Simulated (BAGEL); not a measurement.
# C2H3 (SMILES [CH]=C): UHF/3-21G (density fitting with qzvpp-jkfit)

What is the vertical ionisation energy of C2H3 at UHF/3-21G (density fitting with qzvpp-jkfit)? 

The calculation is run with BAGEL 1.2.2.

### Step 1. The system as given

The species is C2H3 (5 atoms), meant as a doublet with charge 0. SMILES: `[CH]=C`. Geometry: relaxed at GFN2-xTB.

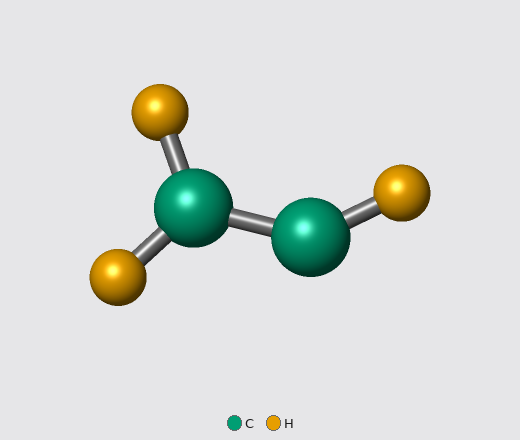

The structure, seen from a chosen angle (carbon teal, hydrogen amber).

### Step 2. The energy at UHF/3-21G (density fitting with qzvpp-jkfit)

job.json reads:

```json
{ "bagel": [

{
  "title": "molecule",
  "basis": "3-21g",
  "df_basis": "qzvpp-jkfit",
  "angstrom": true,
  "geometry": [
    { "atom": "C", "xyz": [    0.488520,   -0.426400,    0.565940 ] },
    { "atom": "C", "xyz": [   -0.135750,    0.376760,   -0.223760 ] },
    { "atom": "H", "xyz": [    0.488770,   -1.456780,    0.834720 ] },
    { "atom": "H", "xyz": [   -0.941450,    0.075310,   -0.899950 ] },
    { "atom": "H", "xyz": [    0.099910,    1.431120,   -0.276960 ] }
  ]
},
{
  "title": "uhf",
  "charge": 0,
  "nopen": 1
},
{
  "title": "print",
  "file": "orbitals.molden",
  "orbitals": true
}

]}
```

The run is started by

```sh
BAGEL_NUM_THREADS=1 BAGEL job.json > job.out
```

The log of the run:

```text
* using 1 threads per process

  ===============================================================
  ===============================================================

  *** Geometry ***

  { "atom" : "C", "xyz" : [      0.923169,     -0.805779,      1.069472 ] },
  { "atom" : "C", "xyz" : [     -0.256530,      0.711973,     -0.422845 ] },
  { "atom" : "H", "xyz" : [      0.923641,     -2.752915,      1.577392 ] },
  { "atom" : "H", "xyz" : [     -1.779083,      0.142315,     -1.700659 ] },
  { "atom" : "H", "xyz" : [      0.188803,      2.704425,     -0.523379 ] },

  Number of auxiliary basis functions:      204

  Since a DF basis is specified, we compute 2- and 3-index integrals:
    o Being stored without compression. Storage requirement is 0.001 GB

  Number of basis functions:       24
  Number of electrons      :       15

    * METHOD: MOLECULE                             0.02

  *** Open-shell HF ***

  === Nuclear Repulsion ===
    28.7401585477

      * DIIS with orbital gradients will be used.

  === UHF iteration (3-21g) ===
      0        -76.90344701          0.05251533           0.00
      1        -76.94772248          0.01431092           0.00
      2        -76.95366537          0.00584265           0.00
      3        -76.95529083          0.00274722           0.00
      4        -76.95645609          0.00078268           0.00
      5        -76.95717962          0.00043704           0.00
      6        -76.95803988          0.00020543           0.00
      7        -76.95873173          0.00018351           0.00
      8        -76.95968428          0.00016621           0.00
      9        -76.96063523          0.00010335           0.00
     10        -76.96053215          0.00010090           0.00
     11        -76.96065418          0.00002337           0.00
     12        -76.96065369          0.00001289           0.00
     13        -76.96065666          0.00001085           0.00
     14        -76.96065720          0.00000146           0.00
     15        -76.96065725          0.00000040           0.00
     16        -76.96065725          0.00000017           0.00
     17        -76.96065725          0.00000006           0.00
     18        -76.96065725          0.00000001           0.00
     19        -76.96065725          0.00000000           0.00
    * SCF iteration converged.

    * S^2 (UHF) is 0.9638

    * Permanent dipole moment:
           (    0.154365,     0.116981,     0.113952) a.u.

    * METHOD: UHF                                  0.04

    * METHOD: PRINT                                0.00

  ===============================================================
```

Wall time 0.22 s (1 thread of AMD EPYC 9R45 (Zen 5), shared host).

### Step 3. The singlet cation at the same level

input.json reads:

```json
{ "bagel": [

{
  "title": "molecule",
  "basis": "3-21g",
  "df_basis": "qzvpp-jkfit",
  "angstrom": true,
  "geometry": [
    { "atom": "C", "xyz": [       0.488520,      -0.426400,       0.565940 ] },
    { "atom": "C", "xyz": [      -0.135750,       0.376760,      -0.223760 ] },
    { "atom": "H", "xyz": [       0.488770,      -1.456780,       0.834720 ] },
    { "atom": "H", "xyz": [      -0.941450,       0.075310,      -0.899950 ] },
    { "atom": "H", "xyz": [       0.099910,       1.431120,      -0.276960 ] }
  ]
},

{ "title": "hf", "charge": 1 },

{ "title": "print", "file": "orbitals.molden", "orbitals": true }

]}
```

The run is started by

```sh
BAGEL_NUM_THREADS=1 BAGEL input.json > input.out
```

The log of the run:

```text
* using 1 threads per process

  ===============================================================
  ===============================================================

  *** Geometry ***

  { "atom" : "C", "xyz" : [      0.923169,     -0.805779,      1.069472 ] },
  { "atom" : "C", "xyz" : [     -0.256530,      0.711973,     -0.422845 ] },
  { "atom" : "H", "xyz" : [      0.923641,     -2.752915,      1.577392 ] },
  { "atom" : "H", "xyz" : [     -1.779083,      0.142315,     -1.700659 ] },
  { "atom" : "H", "xyz" : [      0.188803,      2.704425,     -0.523379 ] },

  Number of auxiliary basis functions:      204

  Since a DF basis is specified, we compute 2- and 3-index integrals:
    o Being stored without compression. Storage requirement is 0.001 GB

  Number of basis functions:       24
  Number of electrons      :       15

    * METHOD: MOLECULE                             0.02

  *** RHF ***

  === Nuclear Repulsion ===
    28.7401585477

      * DIIS with orbital gradients will be used.

  === RHF iteration (3-21g) ===
      0        -76.56072920          0.02866548           0.00
      1        -76.60693199          0.01653992           0.00
      2        -76.61795734          0.00490200           0.00
      3        -76.62054677          0.00199588           0.00
      4        -76.62101749          0.00065610           0.00
      5        -76.62107542          0.00011696           0.00
      6        -76.62107700          0.00002405           0.00
      7        -76.62107706          0.00000435           0.00
      8        -76.62107706          0.00000117           0.00
      9        -76.62107706          0.00000057           0.00
     10        -76.62107706          0.00000029           0.00
     11        -76.62107706          0.00000017           0.00
     12        -76.62107706          0.00000009           0.00
     13        -76.62107706          0.00000003           0.00
     14        -76.62107706          0.00000001           0.00
    * SCF iteration converged.

    * Permanent dipole moment:
           (   -0.063498,     0.187819,    -0.109052) a.u.

    * METHOD: HF                                   0.02

    * METHOD: PRINT                                0.00

  ===============================================================
```

Run time: 0.2 s. Hardware: 1 thread of AMD EPYC 9R45 (Zen 5), shared host.

### Step 4. What came out

At UHF/3-21G (density fitting with qzvpp-jkfit):

| quantity | value |
| --- | --- |
| doublet C2H3: total energy | -76.96066 Eh |
| doublet C2H3: dipole moment | 0.57 D |
| doublet C2H3: ⟨S²⟩ | 0.964 |
| singlet cation: total energy | -76.62108 Eh |
| singlet cation: HOMO energy | -19.77 eV |
| singlet cation: LUMO energy | -7.48 eV |
| singlet cation: HOMO–LUMO gap | 12.29 eV |
| vertical ionisation energy (to the singlet cation) | 9.240 eV |

**Reading.** Removing an electron at fixed nuclei costs 9.24 eV (892 kJ/mol). Only the singlet of the ionised species was computed; a triplet could lie lower. ⟨S²⟩ (doublet C2H3) is 0.96 where a pure doublet has 0.75: the reference is spin-contaminated.
